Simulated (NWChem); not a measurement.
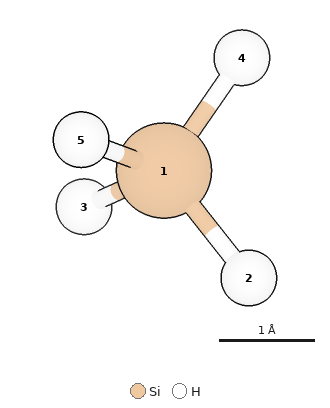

Fig. 1: The structure as given in the input (ball-and-stick view, seen at a tilt; atoms are numbered from 1 in the order of the input). Bond lengths as drawn: H–Si 1.48 Å.

## Single-point calculation of SiH4 (part 1 of 2)

The run: single-point calculation of SiH4, multiplicity 3, SMILES [SiH4]. Method and program: B3LYP/6-31G*, UKS (NWChem 7.3.0).

The geometry is that of the parent species in another charge or spin state. The geometry comes from this level: PBE0-D4/def2-TZVP.

## Log
```
Northwest Computational Chemistry Package (NWChem) 7.3.0
             --------------------------------------------------------

           Job information
           ---------------

    nwchem branch   = 7.3.0
    use scalapack   = T
    input           = test.nw
    prefix          = test.
    data base       = ./test.db
    status          = startup
    nproc           =        1

           Memory information
           ------------------

    heap     =     28835834 doubles =      220.0 Mbytes
    stack    =    115343359 doubles =      880.0 Mbytes
    global   =    144179200 doubles =     1100.0 Mbytes (distinct from heap & stack)
    total    =    288358393 doubles =     2200.0 Mbytes
    verify   = yes
    hardfail = no

           Directory information
           ---------------------

  0 permanent = .
  0 scratch   = .

                                NWChem Input Module
                                -------------------

 Scaling coordinates for geometry "geometry" by  1.889725989
 (inverse scale =  0.529177249)

                             Geometry "geometry" -> ""
                             -------------------------

 Output coordinates in angstroms (scale by  1.889725989 to convert to a.u.)

  No.       Tag          Charge          X              Y              Z
 ---- ---------------- ---------- -------------- -------------- --------------
    1 Si                  14.0000     0.00000000     0.00000000    -0.00010000
    2 H                    1.0000     0.96760000    -0.68840000     0.89090000
    3 H                    1.0000    -1.33100000     0.04490000     0.65600000
    4 H                    1.0000    -0.10510000    -0.74030000    -1.28260000
    5 H                    1.0000     0.46850000     1.38380000    -0.26420000

      Atomic Mass
      -----------

      Si                27.976930
      H                  1.007825

 Effective nuclear repulsion energy (a.u.)      21.2705898105

            Nuclear Dipole moment (a.u.)
            ----------------------------
        X                 Y               Z
 ---------------- ---------------- ----------------
    -0.0000000000    -0.0000000000    -0.0024566438

            XYZ format geometry
            -------------------
     5
 geometry
 Si                    0.00000000     0.00000000    -0.00010000
 H                     0.96760000    -0.68840000     0.89090000
 H                    -1.33100000     0.04490000     0.65600000
 H                    -0.10510000    -0.74030000    -1.28260000
 H                     0.46850000     1.38380000    -0.26420000

 ==============================================================================
                                internuclear distances
 ------------------------------------------------------------------------------
       center one      |      center two      | atomic units |  angstroms
 ------------------------------------------------------------------------------
    2 H                |   1 Si               |     2.80548  |     1.48460
    3 H                |   1 Si               |     2.80549  |     1.48460
    4 H                |   1 Si               |     2.80540  |     1.48455
    5 H                |   1 Si               |     2.80555  |     1.48464
 ------------------------------------------------------------------------------
                         number of included internuclear distances:          4
 ==============================================================================

 ==============================================================================
                                 internuclear angles
 ------------------------------------------------------------------------------
        center 1       |       center 2       |       center 3       |  degrees
 ------------------------------------------------------------------------------
    2 H                |   1 Si               |   3 H                |   109.46
    2 H                |   1 Si               |   4 H                |   109.47
    2 H                |   1 Si               |   5 H                |   109.47
    3 H                |   1 Si               |   4 H                |   109.48
    3 H                |   1 Si               |   5 H                |   109.47
    4 H                |   1 Si               |   5 H                |   109.48
 ------------------------------------------------------------------------------
                            number of included internuclear angles:          6
 ==============================================================================

 Summary of "ao basis" -> "" (spherical)
 ------------------------------------------------------------------------------
       Tag                 Description            Shells   Functions and Types
 ---------------- ------------------------------  ------  ---------------------
 *                           6-31G*                   on all atoms

                                 NWChem DFT Module
                                 -----------------

                      Basis "ao basis" -> "ao basis" (spherical)
                      -----
  [basis functions not shown]

 Summary of "ao basis" -> "ao basis" (spherical)
 ------------------------------------------------------------------------------
       Tag                 Description            Shells   Functions and Types
 ---------------- ------------------------------  ------  ---------------------
 Si                          6-31G*                  8       18   4s3p1d
 H                           6-31G*                  2        2   2s

 Summary of "ao basis" -> "ao basis" (spherical)
 ------------------------------------------------------------------------------
       Tag                 Description            Shells   Functions and Types
 ---------------- ------------------------------  ------  ---------------------
 Si                          6-31G*                  8       18   4s3p1d
 H                           6-31G*                  2        2   2s

  Caching 1-el integrals
  itol2e modified to match energy
  convergence criterion.
  tol_rho modified to match energy
  convergence criterion.

            General Information
            -------------------
          SCF calculation type: DFT
          Wavefunction type:  spin polarized.
          No. of atoms     :     5
          No. of electrons :    18
           Alpha electrons :    10
            Beta electrons :     8
          Charge           :     0
          Spin multiplicity:     3
          Use of symmetry is: off; symmetry adaption is: off
          Maximum number of iterations: 100
          AO basis - number of functions:    26
                     number of shells:    16
          Convergence on energy requested:  1.00D-08
          Convergence on density requested:  1.00D-05
          Convergence on gradient requested:  5.00D-04

              XC Information
              --------------
                         B3LYP Method XC Potential
                     Hartree-Fock (Exact) Exchange  0.200
                        Slater Exchange Functional  0.800 local
                    Becke 1988 Exchange Functional  0.720 non-local
              Lee-Yang-Parr Correlation Functional  0.810
                  VWN I RPA Correlation Functional  0.190 local

             Grid Information
             ----------------
          Grid used for XC integration:  xfine
          Radial quadrature: Mura-Knowles
          Angular quadrature: Lebedev.
          Tag              B.-S. Rad. Rad. Pts. Rad. Cut. Ang. Pts.
          ---              ---------- --------- --------- ---------
          Si                  1.10      125           7.0      1454
          H                   0.35      100           8.0      1202
          Grid pruning is: on
          Number of quadrature shells:   525
          Spatial weights used:  Erf1

          Convergence Information
          -----------------------
          Convergence aids based upon iterative change in
          total energy or number of iterations.
          Levelshifting, if invoked, occurs when the
          HOMO/LUMO gap drops below (HL_TOL):  1.00D-02
          DIIS, if invoked, will attempt to extrapolate
          using up to (NFOCK): 10 stored Fock matrices.

                    Damping( 0%)  Levelshifting(0.5)       DIIS
                  --------------- ------------------- ---------------
          dE  on:    start            ASAP                start
          dE off:    2 iters        100 iters           100 iters

      Screening Tolerance Information
      -------------------------------
          Density screening/tol_rho:  1.00D-11
          AO Gaussian exp screening on grid/accAOfunc:  18
          CD Gaussian exp screening on grid/accCDfunc:  20
          XC Gaussian exp screening on grid/accXCfunc:  20
          Schwarz screening/accCoul:  1.00D-09

      Superposition of Atomic Density Guess
      -------------------------------------

 Sum of atomic energies:        -290.81023767

      Non-variational initial energy
      ------------------------------

 Total energy =    -291.009833
 1-e energy   =    -444.476152
 2-e energy   =     132.195729
 HOMO         =      -0.431938
 LUMO         =       0.115072

   Time after variat. SCF:      0.2

     ---------------------------------------------
      Total Density - Mulliken Population Analysis
     ---------------------------------------------

    Atom       Charge   Shell Charges
 -----------   ------   -------------------------------------------------------
    1 Si  14    14.20   2.00  2.00  5.97  1.00  1.59  0.34  1.16  0.15
    2 H    1     0.83   0.36  0.47
    3 H    1     0.88   0.38  0.49
    4 H    1     1.05   0.47  0.58
    5 H    1     1.04   0.47  0.58

     --------------------------------------------
      Spin Density - Mulliken Population Analysis
     --------------------------------------------

    Atom       Charge   Shell Charges
 -----------   ------   -------------------------------------------------------
    1 Si  14     1.22   0.00  0.00  0.00  0.00  0.39  0.00  0.75  0.08
    2 H    1     0.43   0.18  0.25
    3 H    1     0.34   0.14  0.20
    4 H    1     0.00   0.00  0.00
    5 H    1     0.01   0.00  0.01
   Time prior to 1st pass:      0.2

 Grid_pts file          = ./test.gridpts.0
 Record size in doubles =  12289        No. of grid_pts per rec  =   3070
 Max. records in memory =    275        Max. recs in file   = *********

 Grid integrated density:      17.999999738813
 Requested integration accuracy:   0.10E-07
```

The NWChem run behind this (5 atoms in its input) took 63 s on one thread of Intel Xeon Platinum 8259CL (Skylake/Cascade Lake). The command was `nwchem test.nw > test.out`. The host was shared with other jobs.
